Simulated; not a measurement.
# Pt-Ti stack of (100) layers: lattice stability ahead of a resistivity run

Question: is the lattice of Pt-Ti stack of (100) layers stable, and if so, what are its coupling constant and resistivity?

Method: DFT PBEsol, scalar-relativistic, plane waves, PAW; PAW set soft_1.

## 1. The starting structure

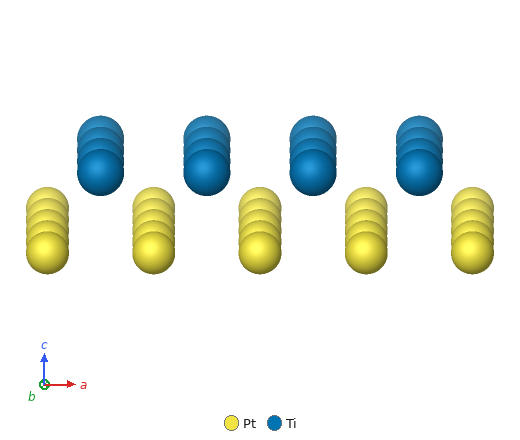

The cell as given, nearly edge on (platinum yellow, titanium blue). 4×4×1 cells are drawn. Some periodic images of atoms are drawn too.

The cell holds 2 atoms: 1 Pt and 1 Ti. Its edges and angles: a = 2.923 Å, b = 2.923 Å, c = 13.067 Å, α = 90.0°, β = 90.0°, γ = 90.0°. Vacuum lies along c.

## 2. Rough relaxation

Large forces or a large pressure at the start call for a first relaxation with loose thresholds.

input.yaml

```yaml
crystal:
  lattice:
    - [2.92265, 0.0, 0.0]
    - [0.0, 2.92265, 0.0]
    - [0.0, 0.0, 13.06663]
  atoms:
    - { symbol: Pt, position: [0.0, 0.0, 0.4209196] }
    - { symbol: Ti, position: [0.5, 0.5, 0.5790804] }
  periodic: [true, true, false]
kpoints:
  mp_grid: { grid: [6, 6, 1] }
hamiltonian:
  xc: pbesol
  pseudopotentials: { kind: paw, paw: { folder: soft_1 }, xc_functional: pbe }
scf:
  occupations: { method: gaussian, width: 0.1 }
output:
  forces: true
  stress: true
  eigenvalues: true
relax:
  adjacent_minimum: "off"
  f_tol: 0.05
  max_steps: 80
  cell: { stress_2d_tol: 0.02 }
```

The run is started by

```
$ dft run input.yaml --threads 4 --pin off --max-ram 12288MiB --backend cpu --events-out ev --progress --plain --runs-dir out
```

Numbers of over 12 decimals in the logs are rounded to 6 here.

What it wrote:

```text
Warning: crystal.periodic: the lattice vector that does not repeat stood 0.000° off the slab's normal, 13.067 Å along it as the deck builds it. The run solves the slab on a vector along the normal, 27.933 Å long, with every atom where it was (on the deck's vector they left 11.00 Å outside them, and the widest stretch free of ions among them is 2.07 Å). A fractional position that the run reports is one of the run's ce [...]
The last accepted step is kept in <dir> (removed where the run ends without a failure and the disk answers)
crystal.periodic: the lattice vector that does not repeat stood 0.000° off the slab's normal, 13.067 Å along it as the deck builds it. The run solves the slab on a vector along the normal, 27.933 Å long, with every atom where it was (on the deck's vector they left 11.00 Å outside them, and the widest stretch free of ions among them is 2.07 Å). A fractional position that the run reports is one of the run's cell, which [...]
Engine: dft, aarch64-unknown-linux-gnu
Pseudopotentials: kind: paw
Pseudopotential: Pt, paw, valence charge 18, recommended cutoff 420 eV (normal), soft_1/Pt.paw
Pseudopotential: Ti, paw, valence charge 12, recommended cutoff 420 eV (normal), soft_1/Ti.paw
Functional definition: PBEsol
  exchange = pbesol_x
  correlation = pbesol_c
Crystal: 2 atoms, lattice volume = 238.603 Å³
Basis set: ecut = 420 eV, 4593 PW (Γ), exchange–correlation on 40×40×384 points (8 copies of the dense FFT grid, shifted against one another)
Bands: 19, of which v1, the nominal top of the filled ones, is band 15 counted from 1 (14 counted from 0)
Symmetry: 8 space group operations
Space group: P4mm (ITA 99), of the structure as read, at distance tolerance 6.2e-5 Å
k-points: 10 of 36
Non-local potential: Pt, projectors of the file, l = 0: 3, l = 1: 2, l = 2: 2, l = 3: 1
Non-local potential: Ti, projectors of the file, l = 0: 3, l = 1: 2, l = 2: 3, l = 3: 1
PAW form: soft (Blöchl's): semilocal exchange-correlation on the pseudo side does not see the compensation charge
PAW frozen core: Pt, regenerated for the run's functional, and the local potential with it (the file was generated under x = pbe(κ = 0.804, μ = 0.219515), c = pbe(β = 0.066725))
PAW frozen core: Ti, regenerated for the run's functional, and the local potential with it (the file was generated under x = pbe(κ = 0.804, μ = 0.219515), c = pbe(β = 0.066725))
PAW one-centre angular grid: Pt, 590 points (default); XC on 64 Gauss nodes
PAW one-centre angular grid: Ti, 590 points (default); XC on 64 Gauss nodes
Initial density: superposition of atomic densities (neutral atoms: chi_scale 0, normalization atom)
Initial wavefunctions: pseudopotential atomic-orbital guess
Functional: x = pbesol(κ = 0.804, μ = 0.123457), c = pbesol(β = 0.046)
SCF iter   1: F=—  HF=-14859.078596 eV  |F-HF|=—  |Δ(HF+E_count)|=         —  Δρ=4.27e-2  dr2=1.61e1  ethr=3.10e-3  ⟨swp⟩=11.7  Hψ=1460  notcnv=0
preconditioner: auto → LDOS  [metal: Δε(μ)=0.067 eV  Ē_g=3.368 eV  σ=0.100 eV  W_gap=0.36  n_scr=16 (ndim 8)  ℏωp=9.0 eV  f_vac=0.758  D(μ)=4.88/eV (n_scr^D=16)  β→1.0]
SCF iter   2: F=—  HF=-14858.423192 eV  |F-HF|=—  |Δ(HF+E_count)|=   6.55e-1  Δρ=3.16e-2  dr2=5.85e0  ethr=3.10e-3  ⟨swp⟩=4.2  Hψ=599  notcnv=0  defer=3
SCF iter   3: F=—  HF=-14857.615325 eV  |F-HF|=—  |Δ(HF+E_count)|=   8.08e-1  Δρ=7.86e-3  dr2=2.66e-1  ethr=3.10e-3  ⟨swp⟩=3.1  Hψ=525  notcnv=0  defer=3
SCF iter   4: F=—  HF=-14857.594519 eV  |F-HF|=—  |Δ(HF+E_count)|=   2.08e-2  Δρ=3.82e-3  dr2=4.09e-2  ethr=8.87e-4  ⟨swp⟩=2.5  Hψ=372  notcnv=0  defer=2
SCF iter   5: F=—  HF=-14857.600235 eV  |F-HF|=—  |Δ(HF+E_count)|=   5.72e-3  Δρ=2.75e-3  dr2=1.81e-2  ethr=1.36e-4  ⟨swp⟩=3.0  Hψ=366  notcnv=0  defer=2
SCF iter   6: F=—  HF=-14857.604173 eV  |F-HF|=—  |Δ(HF+E_count)|=   3.94e-3  Δρ=1.23e-3  dr2=2.89e-3  ethr=6.05e-5  ⟨swp⟩=2.8  Hψ=318  notcnv=0  defer=2
SCF iter   7: F=—  HF=-14857.605321 eV  |F-HF|=—  |Δ(HF+E_count)|=   1.15e-3  Δρ=5.66e-4  dr2=1.09e-3  ethr=9.64e-6  ⟨swp⟩=3.5  Hψ=394  notcnv=0  defer=2
SCF iter   8: F=—  HF=-14857.605349 eV  |F-HF|=—  |Δ(HF+E_count)|=   2.81e-5  Δρ=1.75e-4  dr2=8.15e-5  ethr=3.63e-6  ⟨swp⟩=2.5  Hψ=260  notcnv=0  defer=2
SCF iter   9: F=—  HF=-14857.605388 eV  |F-HF|=—  |Δ(HF+E_count)|=   3.96e-5  Δρ=6.61e-5  dr2=8.27e-6  ethr=2.72e-7  ⟨swp⟩=2.7  Hψ=323  notcnv=0  defer=2
SCF iter  10: F=—  HF=-14857.605393 eV  |F-HF|=—  |Δ(HF+E_count)|=   4.26e-6  Δρ=2.82e-5  dr2=1.29e-6  ethr=2.76e-8  ⟨swp⟩=2.5  Hψ=305  notcnv=0  defer=2
SCF iter  11: F=—  HF=-14857.605393 eV  |F-HF|=—  |Δ(HF+E_count)|=   6.24e-7  Δρ=1.67e-5  dr2=7.78e-7  ethr=4.29e-9  ⟨swp⟩=2.9  Hψ=334  notcnv=0  defer=2
SCF iter  12: F=—  HF=-14857.605393 eV  |F-HF|=—  |Δ(HF+E_count)|=   2.01e-7  Δρ=9.21e-6  dr2=1.18e-7  ethr=2.59e-9  ⟨swp⟩=2.0  Hψ=250  notcnv=0  defer=2
SCF iter  13: F=-14857.605394 eV  HF=-14857.605394 eV  |F-HF|=6.04e-8  |Δ(HF+E_count)|=   1.94e-7  Δρ=3.18e-6  dr2=2.11e-8  ethr=3.33e-10  ⟨swp⟩=10.0  Hψ=990  notcnv=0
SCF 1 converged in 13 iterations: F = -14857.605394 eV  dr2 = 2.11e-8
  greatest PAW one-centre occupation: 1.000 electrons in one spin orbital (limit 2), on the Pt atom at site 0 (counted from 0), in its partial waves of l = 0
relax step   1: F+E_penalty+E_count = -14857.60539370 eV  Δ(F+E_penalty+E_count) = +0.000e0 eV  max|allowed force component| = 2.289e0 eV/Å  Δτ_max = 0.0000 Å  P = -12.745 N/m  Ω = 238.603 Å³  fix = [c, alpha, beta]  reactions: c +0.000 N/m  (13 SCF iters, dr2 threshold 1.00e-7 eV, accepted)
Crystal: 2 atoms, lattice volume = 230.140 Å³
Basis set: ecut = 420 eV, 4481 PW (Γ), exchange–correlation on 40×40×384 points (8 copies of the dense FFT grid, shifted against one another)
Initial density: handed on by an earlier stage of this run
Initial wavefunctions: those handed on with the density
SCF iter   1: F=—  HF=-14858.489738 eV  |F-HF|=—  |Δ(HF+E_count)|=         —  Δρ=2.10e-2  dr2=3.08e0  ethr=3.10e-3  ⟨swp⟩=9.7  Hψ=1180  notcnv=0
preconditioner: auto → LDOS  [metal: Δε(μ)=0.037 eV  Ē_g=4.100 eV  σ=0.100 eV  W_gap=0.20  n_scr=16 (ndim 8)  ℏωp=9.2 eV  f_vac=0.784  D(μ)=4.03/eV (n_scr^D=14)  β→1.0]
SCF iter   2: F=—  HF=-14858.350488 eV  |F-HF|=—  |Δ(HF+E_count)|=   1.39e-1  Δρ=8.81e-3  dr2=2.92e-1  ethr=3.10e-3  ⟨swp⟩=2.3  Hψ=410  notcnv=0
SCF iter   3: F=—  HF=-14858.322224 eV  |F-HF|=—  |Δ(HF+E_count)|=   2.83e-2  Δρ=5.13e-3  dr2=2.12e-1  ethr=9.75e-4  ⟨swp⟩=3.2  Hψ=410  notcnv=0
SCF iter   4: F=—  HF=-14858.312759 eV  |F-HF|=—  |Δ(HF+E_count)|=   9.46e-3  Δρ=2.51e-3  dr2=3.68e-2  ethr=7.06e-4  ⟨swp⟩=1.7  Hψ=290  notcnv=0
[...]
SCF iter  10: F=-14858.543272 eV  HF=-14858.543272 eV  |F-HF|=2.19e-7  |Δ(HF+E_count)|=   7.37e-7  Δρ=6.52e-6  dr2=8.82e-8  ethr=6.67e-10  ⟨swp⟩=12.9  Hψ=1123  notcnv=0
SCF 3 converged in 10 iterations: F = -14858.543272 eV  dr2 = 8.82e-8
relax step   3: F+E_penalty+E_count = -14858.54327208 eV  Δ(F+E_penalty+E_count) = -2.317e-1 eV  max|allowed force component| = 3.660e-1 eV/Å  Δτ_max = 0.0496 Å  P = -1.385 N/m  Ω = 207.863 Å³  energy of the carried Pulay correction = +9.053e-4 eV  fix = [c, alpha, beta]  reactions: c -0.000 N/m  (10 SCF iters, dr2 threshold 2.00e-7 eV, accepted)
[...]
relax step   4: F+E_penalty+E_count = -14858.47938459 eV  Δ(F+E_penalty+E_count) = +6.389e-2 eV  max|allowed force component| = 6.248e-1 eV/Å  Δτ_max = 0.0933 Å  P = +3.307 N/m  Ω = 191.891 Å³  energy of the carried Pulay correction = +1.427e-3 eV  fix = [c, alpha, beta]  (8 SCF iters, dr2 threshold 2.00e-7 eV, rejected (line search))
[...]
relax step   5: F+E_penalty+E_count = -14858.56335916 eV  Δ(F+E_penalty+E_count) = -2.009e-2 eV  max|allowed force component| = 9.334e-2 eV/Å  Δτ_max = 0.0330 Å  P = -0.333 N/m  Ω = 202.669 Å³  energy of the carried Pulay correction = +1.071e-3 eV  fix = [c, alpha, beta]  reactions: c +0.000 N/m  (15 SCF iters, accepted)
[...]
relax step   6: F+E_penalty+E_count = -14858.56378466 eV  Δ(F+E_penalty+E_count) = -4.255e-4 eV  max|allowed force component| = 1.810e-2 eV/Å  Δτ_max = 0.0033 Å  P = -0.148 N/m  Ω = 202.562 Å³  energy of the carried Pulay correction = +1.074e-3 eV  fix = [c, alpha, beta]  reactions: c +0.000 N/m  (6 SCF iters, dr2 threshold 2.00e-7 eV, accepted)
[...]
relax step   7: F+E_penalty+E_count = -14858.56384188 eV  Δ(F+E_penalty+E_count) = -5.722e-5 eV  max|allowed force component| = 5.471e-4 eV/Å  Δτ_max = 0.0001 Å  P = +0.024 N/m  Ω = 202.242 Å³  energy of the carried Pulay correction = +1.084e-3 eV  fix = [c, alpha, beta]  reactions: c +0.000 N/m  (6 SCF iters, dr2 threshold 3.76e-8 eV, accepted)
[...]
relax step   8: F+E_penalty+E_count = -14858.56384175 eV  Δ(F+E_penalty+E_count) = +1.237e-7 eV  max|allowed force component| = 7.024e-5 eV/Å  Δτ_max = 0.0001 Å  P = +0.001 N/m  Ω = 202.298 Å³  energy of the carried Pulay correction = +1.083e-3 eV  fix = [c, alpha, beta]  reactions: c +0.000 N/m  (6 SCF iters, dr2 threshold 1.03e-9 eV, accepted)
Basis set: ecut = 420 eV, 4001 PW (Γ), exchange–correlation on 36×36×384 points (8 copies of the dense FFT grid, shifted against one another)
Initial wavefunctions: pseudopotential atomic-orbital guess (no wavefunctions were taken with the density)
iter 1 solved again at ethr=2.78e-7 eV; its pass at ethr=3.10e-3 eV (dr2=8.33e-5 eV) is discarded
SCF iter   1: F=—  HF=-14858.561882 eV  |F-HF|=—  |Δ(HF+E_count)|=         —  Δρ=1.30e-4  dr2=5.37e-6  ethr=2.78e-7  ⟨swp⟩=6.0  Hψ=2327  notcnv=0
preconditioner: auto → LDOS  [metal: Δε(μ)=0.070 eV  Ē_g=4.700 eV  σ=0.100 eV  W_gap=0.38  n_scr=16 (ndim 8)  ℏωp=9.8 eV  f_vac=0.775  D(μ)=4.07/eV (n_scr^D=16)  β→1.0]
SCF iter   2: F=—  HF=-14858.561932 eV  |F-HF|=—  |Δ(HF+E_count)|=   4.94e-5  Δρ=3.31e-5  dr2=4.37e-6  ethr=1.79e-8  ⟨swp⟩=3.0  Hψ=417  notcnv=0
SCF iter   3: F=—  HF=-14858.561923 eV  |F-HF|=—  |Δ(HF+E_count)|=   8.36e-6  Δρ=1.37e-5  dr2=7.01e-7  ethr=1.46e-8  ⟨swp⟩=3.7  Hψ=419  notcnv=0
SCF iter   4: F=—  HF=-14858.561926 eV  |F-HF|=—  |Δ(HF+E_count)|=   2.39e-6  Δρ=7.55e-6  dr2=4.02e-7  ethr=2.34e-9  ⟨swp⟩=3.8  Hψ=432  notcnv=0
SCF iter   5: F=—  HF=-14858.561926 eV  |F-HF|=—  |Δ(HF+E_count)|=   1.18e-7  Δρ=2.76e-6  dr2=2.60e-8  ethr=1.34e-9  ⟨swp⟩=2.4  Hψ=278  notcnv=0
SCF iter   6: F=—  HF=-14858.561926 eV  |F-HF|=—  |Δ(HF+E_count)|=   4.00e-8  Δρ=8.47e-7  dr2=6.94e-10  ethr=8.68e-11  ⟨swp⟩=3.6  Hψ=428  notcnv=0
SCF iter   7: F=—  HF=-14858.561926 eV  |F-HF|=—  |Δ(HF+E_count)|=   2.32e-8  Δρ=3.59e-7  dr2=5.37e-10  ethr=2.31e-12  ⟨swp⟩=3.6  Hψ=428  notcnv=0
SCF iter   8: F=—  HF=-14858.561926 eV  |F-HF|=—  |Δ(HF+E_count)|=   3.63e-9  Δρ=2.09e-7  dr2=6.29e-11  ethr=1.79e-12  ⟨swp⟩=2.7  Hψ=306  notcnv=0
SCF iter   9: F=—  HF=-14858.561926 eV  |F-HF|=—  |Δ(HF+E_count)|=   4.87e-9  Δρ=9.69e-8  dr2=1.50e-11  ethr=1.00e-12  ⟨swp⟩=2.1  Hψ=277  notcnv=0
SCF iter  10: F=-14858.561926 eV  HF=-14858.561926 eV  |F-HF|=1.89e-10  |Δ(HF+E_count)|=  9.62e-10  Δρ=3.04e-8  dr2=1.46e-12  ethr=1.00e-12  ⟨swp⟩=11.9  Hψ=1553  notcnv=0
SCF 9 converged in 10 iterations: F = -14858.561926 eV  dr2 = 1.46e-12
relax step   9: F+E_penalty+E_count = -14858.56192595 eV  Δ(F+E_penalty+E_count) = +1.916e-3 eV  max|allowed force component| = 1.556e-3 eV/Å  Δτ_max = 0.0000 Å  P = +0.016 N/m  Ω = 202.298 Å³  fix = [c, alpha, beta]  reactions: c +0.000 N/m  stress off target by 1.57e-2 N/m on what of the cell is left free  SCF on the basis re-selected at this cell (its energy is not comparable with the rows above)  (10 SCF iters)
basis re-selected at this cell: Δ(F+E_penalty+E_count) = +1.916e-3 eV, ΔP = +0.015 N/m vs the last step (what re-selecting the basis moved, of the pressure what is left beyond the Pulay correction that the steps carried, after the strain that the cell walked since its last selection, with what the two solves' SCF thresholds leave and, on support functions, any second-order correction that the steps lacked; it is no measure of the basis error at this ecutwfc). The dense FFT grid was sized anew with the basis: this SCF ran on 18×18×192 points, the steps before it on 20×20×192, so part of this shift can come from that change (see relax.cell in the input reference). [rest of the remark cut]
SCF converged after 10 iterations
Free energy (F): -14858.561926 eV
Harris-Foulkes:  -14858.561926 eV  (|F-HF|=1.89e-10)
Internal energy: -14858.541582 eV  (E = F + TS)
E sigma→0 (E₀):  -14858.551754 eV
Entropy (-TS):   -0.020344 eV (-10.172 meV/atom)
Fermi energy:    -4.583885 eV
--- Per-component energies (eV) ---
  E_band       = -1004.460905
  E_kinetic    = 880.234673
  E_local      = -68068.809409  (includes V_loc(G=0)·N_el)
  E_nonlocal   = 270.216219
  E_hartree    = 33412.727386
  E_xc         = -345.700695
  E_vxc        = -415.079357  (∫ρ·V_xc dr)
  E_paw        = -10364.509512  (= ΣΔE_a)
  E_vpaw       = -496.478816  (= ΣTr[D̂ρ^β])
  E_aug_tail   = 0.001024  (compensation charges beyond the density's cutoff)
  E_ewald      = 29356.872316
  E_core_change = 0.426416  (= ΣΔE_core)
  E_smearing   = -0.020344  (= −TS)
  E_closure    = 0.000000  (closes the sum)
  Σ components = -14858.561926   (vs F -14858.561926, Δ=0.00e0)
--- Forces (eV/Å), atoms counted from 1 ---
  atom   1  Pt     0.00000000    -0.00000000    -0.00155600
  atom   2  Ti    -0.00000000     0.00000000     0.00155565
  max |Σ_I F_I| component: 3.56e-7 eV/Å
--- 2D stress c σ (N/m, compression-positive) ---
        0.015680       0.000000       0.000000
        0.000000       0.015680       0.000000
        0.000000       0.000000       0.000000
  P = ½ c Tr σ = 0.0157 N/m
--- Band table (eV; the first three rows and the last of 10) ---
  k-point 0: bands = [... 11 lower, -6.4597, -6.4597, -6.2421, -5.6162, -5.0522, -4.5327, -2.8525, -1.9673]
  k-point 1: bands = [... 11 lower, -7.5597, -6.4070, -5.6467, -5.5709, -5.1611, -4.3472, -3.3460, -1.8763]
  k-point 2: bands = [... 11 lower, -7.2646, -6.6827, -6.2550, -5.2898, -4.7874, -3.3967, -2.6787, -2.2138]
  k-point 9: bands = [... 11 lower, -8.5583, -4.5579, -3.9301, -3.9301, -3.5111, -2.1131, -0.1290, 0.4719]
--- Relaxed structure (8 steps of the walk, 7 accepted, 1 SCFs on fresh bases) ---
  F+E_penalty+E_count = -14858.56192595 eV   max|allowed force component| = 1.556e-3 eV/Å   (the final SCF, on the basis selected at the relaxed cell)
  cell:  # Å, volume = 202.2981 Å³
    - [2.691133, 0, 0]
    - [0, 2.691133, 0.0]
    - [0, 0.0, 27.933257]
  atoms:
    - { symbol: Pt, position: [0, 0, 0.200969] }
    - { symbol: Ti, position: [0.5, 0.5, 0.266811] }
```

Wall time 13 s (4 threads of Arm Neoverse V2, shared host); peak memory 0.49 GiB.

Relaxation path:

| step | energy less that of the first step (eV) | largest force component (eV/Å) | volume (Å³) |
| --- | --- | --- | --- |
| 1 | 0.0000 | 2.2890 | 238.60 |
| 2 | -0.7062 | 0.0563 | 230.14 |
| 3 | -0.9379 | 0.3660 | 207.86 |
| 4 | -0.8740 | 0.6248 | 191.89 |
| 5 | -0.9580 | 0.0933 | 202.67 |
| 6 | -0.9584 | 0.0181 | 202.56 |
| 7 | -0.9584 | 0.0005 | 202.24 |
| 8 | -0.9584 | 0.0001 | 202.30 |
| 9* | -0.9565 | 0.0016 | 202.30 |

Relaxation steps marked * repeat the geometry before them on a plane-wave basis chosen anew for their cell, so energy and pressure can jump there. Relaxation step 4 was tried and not accepted.

The run keeps the 8 symmetry operations that it works with, so distortions that break them were not tested.

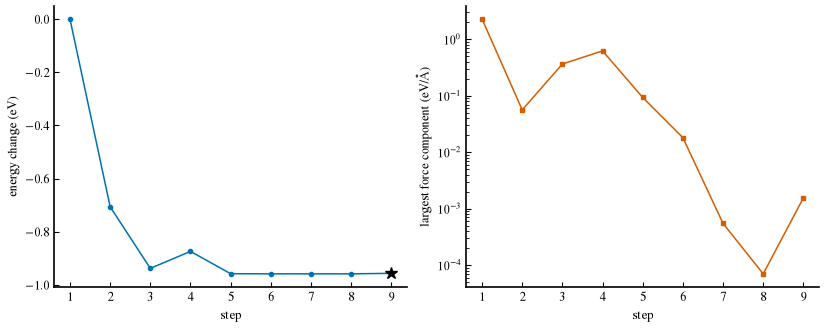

Energy and largest force along the relaxation. Stars mark steps on a basis chosen anew.

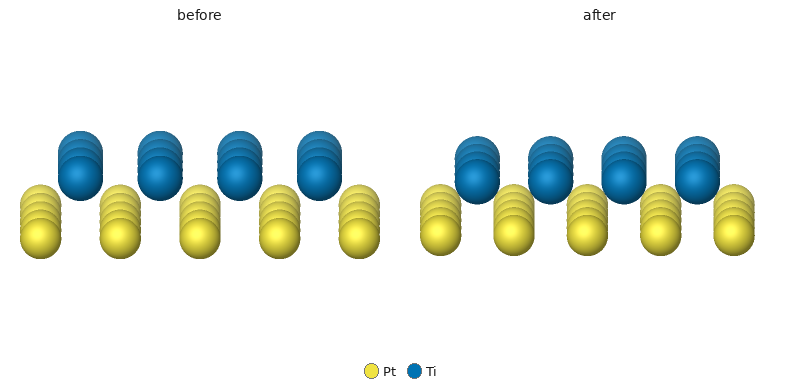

Before and after, at one scale.

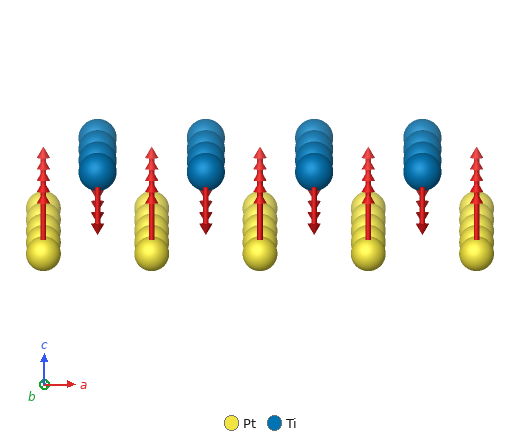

Displacements in the relaxation, exaggerated, measured against the changing cell; the longest in the cell stands for 0.11 Å. 4×4×1 cells are drawn. Some periodic images of atoms are drawn too.

| cell as run | before | after | change |
| --- | --- | --- | --- |
| a (Å) | 2.923 | 2.691 | -7.9 % |
| b (Å) | 2.923 | 2.691 | -7.9 % |

The atoms that moved most (Å, along periodic axes as changes of fractional coordinates times the final cell, across vacuum about the mean position):

| atom | dx | dy | dz | length |
| --- | --- | --- | --- | --- |
| Pt1 | 0.000 | 0.000 | 0.114 | 0.114 |
| Ti2 | 0.000 | 0.000 | -0.114 | 0.114 |

Final coordinates:

```
Pt Ti
1.0
     2.69113    0.00000    0.00000
     0.00000    2.69113    0.00000
     0.00000    0.00000   27.93326
Pt Ti
1 1
Cartesian
  0.0000 0.0000 5.6137
  1.3456 1.3456 7.4529
```

Numbers from this step:

```yaml
metallic_on_mesh: yes
gap_on_the_k_mesh: 0 eV
```

The relaxation ends with a largest force component of 0.0016 eV/Å.

## 3. Relaxing cell and atoms

The structure is brought to rest under this functional.

input.yaml, the sections that differ from step 2:

```yaml
crystal:
  lattice:
    - [2.6911325347, 0.0, 0.0]
    - [0.0, 2.6911325347, 0.0]
    - [0.0, 0.0, 27.9332573082]
  atoms:
    - { symbol: Pt, position: [0.0, 0.0, 0.2009692438] }
    - { symbol: Ti, position: [0.5, 0.5, 0.2668111463] }
  periodic: [true, true, false]
kpoints:
  mp_grid: { grid: [12, 12, 1] }
relax:
  adjacent_minimum: "off"
  f_tol: 0.005
  max_steps: 80
  cell: { stress_2d_tol: 0.02 }
# hamiltonian, scf, output: as in step 2
```

What it wrote:

```text
[the first part of the log is left out]
  E_xc         = -345.474213
  E_vxc        = -414.774455  (∫ρ·V_xc dr)
  E_paw        = -10364.405640  (= ΣΔE_a)
  E_vpaw       = -496.326822  (= ΣTr[D̂ρ^β])
  E_aug_tail   = 0.001057  (compensation charges beyond the density's cutoff)
  E_ewald      = 28301.011823
  E_core_change = 0.426416  (= ΣΔE_core)
  E_smearing   = -0.023220  (= −TS)
  E_closure    = 0.000000  (closes the sum)
  Σ components = -14858.461387   (vs F -14858.461387, Δ=0.00e0)
--- Forces (eV/Å), atoms counted from 1 ---
[...]
--- 2D stress c σ (N/m, compression-positive) ---
       -0.006724      -0.000000       0.000000
       -0.000000      -0.006724       0.000000
        0.000000       0.000000      -0.000000
  P = ½ c Tr σ = -0.0067 N/m
--- Band table (eV; the first three rows and the last of 28) ---
[...]
--- Relaxed structure (7 steps of the walk, 6 accepted, 1 SCFs on fresh bases) ---
[...]
cell:  # Å, volume = 210.8638 Å³
    - [2.747516, 0, 0]
    - [0, 2.747516, 0]
    - [0, 0, 27.9332573082]
  atoms:
    - { symbol: Pt, position: [3.547963101013415e-18, 0, 0.202729] }
    - { symbol: Ti, position: [0.5, 0.5, 0.265052] }
```

Run time: 32 s. Hardware: 4 threads; peak memory 0.54 GiB; 2 min of CPU time.

Relaxation path:

| step | energy less that of the first step (eV) | largest force component (eV/Å) | volume (Å³) |
| --- | --- | --- | --- |
| 1 | 0.0000 | 0.0581 | 202.30 |
| 2 | -0.0057 | 0.1537 | 204.92 |
| 3 | 0.2470 | 1.6498 | 223.34 |
| 4 | -0.0127 | 0.0140 | 214.66 |
| 5 | -0.0164 | 0.0840 | 209.29 |
| 6 | -0.0175 | 0.0150 | 210.99 |
| 7 | -0.0175 | 0.0001 | 210.86 |
| 8 | -0.0179 | 0.0003 | 210.86 |

The log counts 1 steps on a newly chosen plane-wave basis, not all of them marked here; energy and pressure can jump at such steps. Relaxation step 3 was tried and not accepted.

| cell as run | before | after | change |
| --- | --- | --- | --- |
| a (Å) | 2.691 | 2.748 | +2.1 % |
| b (Å) | 2.691 | 2.748 | +2.1 % |

The atoms that moved most (Å, along periodic axes as changes of fractional coordinates times the final cell, across vacuum about the mean position):

| atom | dx | dy | dz | length |
| --- | --- | --- | --- | --- |
| Pt1 | 0.000 | 0.000 | 0.049 | 0.049 |
| Ti2 | 0.000 | 0.000 | -0.049 | 0.049 |

Final coordinates:

```xyz
2
Lattice="2.7475 0.0000 0.0000 0.0000 2.7475 0.0000 0.0000 0.0000 27.9333" Properties=species:S:1:pos:R:3
Pt    0.0000    0.0000    5.6629
Ti    1.3738    1.3738    7.4038
```

The relaxation ends with a largest force component of 3.4e-4 eV/Å.

(Part 1 of 3 ends here.)

[Logs are printed without paths, hosts, clocks, repeated set-up lines and the standing remarks that a program may print on its own settings, such as how far it seeks lower states.]

[Hosts, paths, dates, database ids (printed as entryN), source tags and the programs' standing remarks are cut or masked in the printed files.]
